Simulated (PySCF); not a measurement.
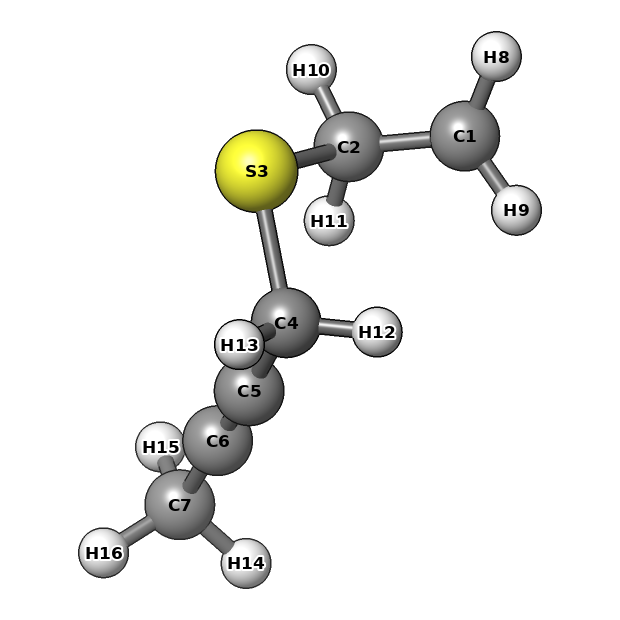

The species is neutral and a spin doublet. The geometry was computed by an optimisation with GFN2-xTB. No frequency run is at hand to confirm it as a minimum. Method: UKS B3LYP, pcH-1 on C H S, non-relativistic (PySCF 2.14.0).

Give the isotropic hyperfine couplings (Fermi-contact term alone) of C1, C2, S3, C4, C5, C6, C7, H8, H9, H10, H11, H12, H13, H14, H15, H16.

```csv
atom,isotope,a_iso (MHz)
C1,13C,82.1
C2,13C,−24.2
S3,33S,28.9
C4,13C,−1.3
C5,13C,−0.7
C6,13C,0.2
C7,13C,0.0
H8,1H,−54.0
H9,1H,−55.9
H10,1H,29.6
H11,1H,24.0
H12,1H,6.5
H13,1H,8.0
H14,1H,−0.1
H15,1H,0.0
H16,1H,0.0
```

Run time: the PySCF run behind this (16 atoms in its input) took 81 s on one thread of Arm Neoverse V1, with a peak memory of 0.97 GiB. The host was shared, so the time is rough.
